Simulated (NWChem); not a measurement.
# Single-point calculation of GeH$_{3}$Br (charge +1)

- system: GeH$_{3}$Br, charge +1, multiplicity 2
- method: PBE/aug-cc-pVDZ, UKS (NWChem 7.3.0)

The run did not end well. The geometry is that of the parent species in another charge or spin state. The geometry comes from this level: PBE0-D4/def2-TZVP.

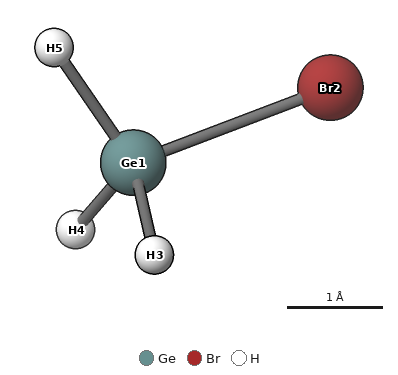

The structure as given in the input (ball-and-stick view, seen at a tilt; atoms are numbered from 1 in the order of the input). Sticks mark near contacts. Bond lengths as drawn: Br–Ge 2.31 Å and Ge–H 1.53 Å.

## Input file
```
start brgeh3
title "BrGeH3"
memory stack 880 mb heap 220 mb global 1100 mb
charge 1

geometry units angstrom noautosym nocenter noautoz
  Ge    0.139040    0.013690   -0.129150
  Br   -1.548450   -0.152490    1.438270
  H     0.128210    1.452190   -0.655100
  H    -0.172230   -0.995930   -1.238090
  H     1.453450   -0.317450    0.584070
end

basis spherical bse
  * library aug-cc-pVDZ
end

dft
  xc xpbe96 cpbe96
  mult 2
  grid fine
  convergence energy 1e-08
  iterations 100
  mulliken
  print medium
end

task dft
```

Machine: 1 thread of Intel Xeon @ 2.50GHz (Skylake/Cascade Lake), 16 GiB of memory available, shared host.

Launched with:
```bash
nwchem brgeh3.nw > brgeh3.out
```

## What the program printed
```
Northwest Computational Chemistry Package (NWChem) 7.3.0
             --------------------------------------------------------

           Job information
           ---------------

    nwchem branch   = 7.3.0
    use scalapack   = T
    input           = brgeh3.nw
    prefix          = brgeh3.
    data base       = ./brgeh3.db
    status          = startup
    nproc           =        1

           Memory information
           ------------------

    heap     =     28835840 doubles =      220.0 Mbytes
    stack    =    115343357 doubles =      880.0 Mbytes
    global   =    144179200 doubles =     1100.0 Mbytes (distinct from heap & stack)
    total    =    288358397 doubles =     2200.0 Mbytes
    verify   = yes
    hardfail = no

           Directory information
           ---------------------

  0 permanent = .
  0 scratch   = .

                                NWChem Input Module
                                -------------------

                                      BrGeH3
                                      ------

 Scaling coordinates for geometry "geometry" by  1.889725989
 (inverse scale =  0.529177249)

                             Geometry "geometry" -> ""
                             -------------------------

 Output coordinates in angstroms (scale by  1.889725989 to convert to a.u.)

  No.       Tag          Charge          X              Y              Z
 ---- ---------------- ---------- -------------- -------------- --------------
    1 Ge                  32.0000     0.13904000     0.01369000    -0.12915000
    2 Br                  35.0000    -1.54845000    -0.15249000     1.43827000
    3 H                    1.0000     0.12821000     1.45219000    -0.65510000
    4 H                    1.0000    -0.17223000    -0.99593000    -1.23809000
    5 H                    1.0000     1.45345000    -0.31745000     0.58407000

      Atomic Mass
      -----------

      Ge                73.921900
      Br                79.916500
      H                  1.007825

 Effective nuclear repulsion energy (a.u.)     308.2398139394

            Nuclear Dipole moment (a.u.)
            ----------------------------
        X                 Y               Z
 ---------------- ---------------- ----------------
   -91.3437606990    -8.9955870344    84.8440292641

            XYZ format geometry
            -------------------
     5
 geometry
 Ge                    0.13904000     0.01369000    -0.12915000
 Br                   -1.54845000    -0.15249000     1.43827000
 H                     0.12821000     1.45219000    -0.65510000
 H                    -0.17223000    -0.99593000    -1.23809000
 H                     1.45345000    -0.31745000     0.58407000

 ==============================================================================
                                internuclear distances
 ------------------------------------------------------------------------------
       center one      |      center two      | atomic units |  angstroms
 ------------------------------------------------------------------------------
    2 Br               |   1 Ge               |     4.36361  |     2.30912
    3 H                |   1 Ge               |     2.89444  |     1.53167
    4 H                |   1 Ge               |     2.89441  |     1.53166
    5 H                |   1 Ge               |     2.89443  |     1.53167
 ------------------------------------------------------------------------------
                         number of included internuclear distances:          4
 ==============================================================================

 ==============================================================================
                                 internuclear angles
 ------------------------------------------------------------------------------
        center 1       |       center 2       |       center 3       |  degrees
 ------------------------------------------------------------------------------
    2 Br               |   1 Ge               |   3 H                |   107.19
    2 Br               |   1 Ge               |   4 H                |   107.19
    2 Br               |   1 Ge               |   5 H                |   107.19
    3 H                |   1 Ge               |   4 H                |   111.66
    3 H                |   1 Ge               |   5 H                |   111.65
    4 H                |   1 Ge               |   5 H                |   111.66
 ------------------------------------------------------------------------------
                            number of included internuclear angles:          6
 ==============================================================================

 Summary of "ao basis" -> "" (spherical)
 ------------------------------------------------------------------------------
       Tag                 Description            Shells   Functions and Types
 ---------------- ------------------------------  ------  ---------------------
 *                        aug-cc-pVDZ                 on all atoms

  pbe96 is a nonlocal functional; adding pw91lda local functional.

                                 NWChem DFT Module
                                 -----------------

                                      BrGeH3

                      Basis "ao basis" -> "ao basis" (spherical)
                      -----
  [basis functions not shown]

 Summary of "ao basis" -> "ao basis" (spherical)
 ------------------------------------------------------------------------------
       Tag                 Description            Shells   Functions and Types
 ---------------- ------------------------------  ------  ---------------------
 Ge                       aug-cc-pVDZ               14       36   6s5p3d
 Br                       aug-cc-pVDZ               14       36   6s5p3d
 H                        aug-cc-pVDZ                5        9   3s2p

 Summary of "ao basis" -> "ao basis" (spherical)
 ------------------------------------------------------------------------------
       Tag                 Description            Shells   Functions and Types
 ---------------- ------------------------------  ------  ---------------------
 Ge                       aug-cc-pVDZ               14       36   6s5p3d
 Br                       aug-cc-pVDZ               14       36   6s5p3d
 H                        aug-cc-pVDZ                5        9   3s2p

  Caching 1-el integrals
  itol2e modified to match energy
  convergence criterion.
  tol_rho modified to match energy
  convergence criterion.

            General Information
            -------------------
          SCF calculation type: DFT
          Wavefunction type:  spin polarized.
          No. of atoms     :     5
          No. of electrons :    69
           Alpha electrons :    35
            Beta electrons :    34
          Charge           :     1
          Spin multiplicity:     2
          Use of symmetry is: off; symmetry adaption is: off
          Maximum number of iterations: 100
          AO basis - number of functions:    99
                     number of shells:    43
          Convergence on energy requested:  1.00D-08
          Convergence on density requested:  1.00D-05
          Convergence on gradient requested:  5.00D-04

              XC Information
              --------------
          PerdewBurkeErnzerhof Exchange Functional  1.000
            Perdew 1991 LDA Correlation Functional  1.000 local
           PerdewBurkeErnz. Correlation Functional  1.000 non-local

             Grid Information
             ----------------
          Grid used for XC integration:  fine
          Radial quadrature: Mura-Knowles
          Angular quadrature: Lebedev.
          Tag              B.-S. Rad. Rad. Pts. Rad. Cut. Ang. Pts.
          ---              ---------- --------- --------- ---------
          Ge                  1.25      140          13.0       974
          Br                  1.15      140          14.0       974
          H                   0.35       60          14.0       590
          Grid pruning is: on
          Number of quadrature shells:   460
          Spatial weights used:  Erf1

          Convergence Information
          -----------------------
          Convergence aids based upon iterative change in
          total energy or number of iterations.
          Levelshifting, if invoked, occurs when the
          HOMO/LUMO gap drops below (HL_TOL):  1.00D-02
          DIIS, if invoked, will attempt to extrapolate
          using up to (NFOCK): 10 stored Fock matrices.

                    Damping( 0%)  Levelshifting(0.5)       DIIS
                  --------------- ------------------- ---------------
          dE  on:    start            ASAP                start
          dE off:    2 iters        100 iters           100 iters

      Screening Tolerance Information
      -------------------------------
          Density screening/tol_rho:  1.00D-11
          AO Gaussian exp screening on grid/accAOfunc:  18
          CD Gaussian exp screening on grid/accCDfunc:  20
          XC Gaussian exp screening on grid/accXCfunc:  20
          Schwarz screening/accCoul:  1.00D-09

      Superposition of Atomic Density Guess
      -------------------------------------

 Sum of atomic energies:       -4649.15042294

 Renormalizing density from      70.00 to     69

      Non-variational initial energy
      ------------------------------

 Total energy =   -4608.818584
 1-e energy   =   -6990.479558
 2-e energy   =    2073.421160
 HOMO         =      -0.680556
 LUMO         =      -0.309591

   Time after variat. SCF:     15.0

     ---------------------------------------------
      Total Density - Mulliken Population Analysis
     ---------------------------------------------

    Atom       Charge   Shell Charges
 -----------   ------   -------------------------------------------------------
    1 Ge  32    32.00   2.00  2.00  2.00  1.06  0.59  0.00  6.00  5.97  1.42  0.80  0.03 10.04  0.08  0.02
    2 Br  35    35.38   2.00  2.00  2.00  1.25  0.71  0.02  6.00  5.98  3.31  2.10 -0.01 10.03 -0.03  0.03
    3 H    1     0.46   0.44  0.03 -0.01  0.01 -0.01
    4 H    1     0.66   0.61  0.06 -0.02  0.01 -0.01
    5 H    1     0.51   0.48  0.04 -0.01  0.01 -0.01

     --------------------------------------------
      Spin Density - Mulliken Population Analysis
     --------------------------------------------

    Atom       Charge   Shell Charges
 -----------   ------   -------------------------------------------------------
    1 Ge  32     0.46  -0.00  0.00  0.00  0.00 -0.00 -0.00 -0.00  0.00  0.26  0.17  0.00  0.00  0.02  0.01
    2 Br  35     0.17  -0.00 -0.00 -0.00  0.00 -0.00 -0.00 -0.00  0.00  0.11  0.06 -0.00  0.00  0.00 -0.00
    3 H    1     0.21   0.18  0.03 -0.00  0.00  0.00
    4 H    1     0.00   0.00  0.00 -0.00  0.00  0.00
    5 H    1     0.16   0.13  0.02 -0.00  0.00  0.00
   Time prior to 1st pass:     15.0

 Grid_pts file          = ./brgeh3.gridpts.0
 Record size in doubles =  12289        No. of grid_pts per rec  =   3070
 Max. records in memory =    162        Max. recs in file   = *********

           Memory utilization after 1st SCF pass:
           Heap Space remaining (MW):        0.00                 327
          Stack Space remaining (MW):      115.34           115342348

   convergence    iter        energy       DeltaE   RMS-Dens  Diis-err    time
 ---------------- ----- ----------------- --------- --------- ---------  ------
 d= 0,ls=0.0,diis     1  -4651.5534299365 -4.96D+03  1.51D-02  7.58D-01    38.4
                                                     1.49D-02  7.64D-01
 d= 0,ls=0.5,diis     2  -4650.9841475773  5.69D-01  6.08D-03  1.37D+00    62.7
                                                     5.07D-03  1.02D+00
 d= 0,ls=0.5,diis     3  -4651.6405350652 -6.56D-01  3.89D-03  2.40D-01    86.0
                                                     3.03D-03  1.66D-01
 d= 0,ls=0.5,diis     4  -4651.7909509379 -1.50D-01  1.90D-03  4.09D-02   108.9
                                                     1.34D-03  2.97D-02
 d= 0,ls=0.5,diis     5  -4651.8232627807 -3.23D-02  1.00D-03  6.97D-03   131.6
                                                     7.49D-04  6.25D-03
  Resetting Diis
 d= 0,ls=0.5,diis     6  -4651.8306135418 -7.35D-03  4.87D-04  1.92D-03   154.8
                                                     3.92D-04  2.57D-03
 d= 0,ls=0.5,diis     7  -4651.8337112002 -3.10D-03  3.33D-04  5.59D-04   178.0
                                                     3.84D-04  1.33D-03
 d= 0,ls=0.5,diis     8  -4651.8357207630 -2.01D-03  1.88D-04  2.51D-04   200.8
                                                     2.55D-04  5.72D-04
 d= 0,ls=0.5,diis     9  -4651.8366349791 -9.14D-04  1.63D-04  1.38D-04   223.7
                                                     1.88D-04  3.28D-04
 d= 0,ls=0.5,diis    10  -4651.8372276156 -5.93D-04  1.76D-04  4.84D-05   247.4
                                                     1.60D-04  2.32D-04
 d= 0,ls=0.5,diis    11  -4651.8376109998 -3.83D-04  1.33D-04  6.50D-06   270.1
                                                     1.32D-04  2.01D-04
 d= 0,ls=0.5,diis    12  -4651.8378725270 -2.62D-04  1.32D-04  1.22D-05   294.2
                                                     1.13D-04  1.79D-04
 d= 0,ls=0.5,diis    13  -4651.8380148675 -1.42D-04  8.65D-05  5.71D-05   317.2
                                                     8.47D-05  2.11D-04
 d= 0,ls=0.5,diis    14  -4651.8381335088 -1.19D-04  8.28D-05  7.56D-05   341.1
                                                     7.18D-05  2.03D-04
 d= 0,ls=0.5,diis    15  -4651.8381957900 -6.23D-05  5.43D-05  1.12D-04   363.7
                                                     5.50D-05  2.17D-04
 d= 0,ls=0.5,diis    16  -4651.8382566293 -6.08D-05  3.49D-05  1.22D-04   386.7
                                                     4.44D-05  2.07D-04
 d= 0,ls=0.5,diis    17  -4651.8383110882 -5.45D-05  2.14D-05  1.20D-04   409.7
                                                     4.70D-05  1.89D-04
 d= 0,ls=0.5,diis    18  -4651.8384029904 -9.19D-05  1.43D-05  6.33D-05   432.7
                                                     3.88D-05  1.16D-04
 d= 0,ls=0.5,diis    19  -4651.8384487935 -4.58D-05  1.27D-05  5.48D-05   456.0
                                                     3.13D-05  9.61D-05
```

## Outcome

- outcome: stopped at the time limit
- basis functions: 99
- wall time: 7.7 min
- peak memory: 0.12 GiB

## Diagnosis

The run was cut off by its time limit, so the output is incomplete.
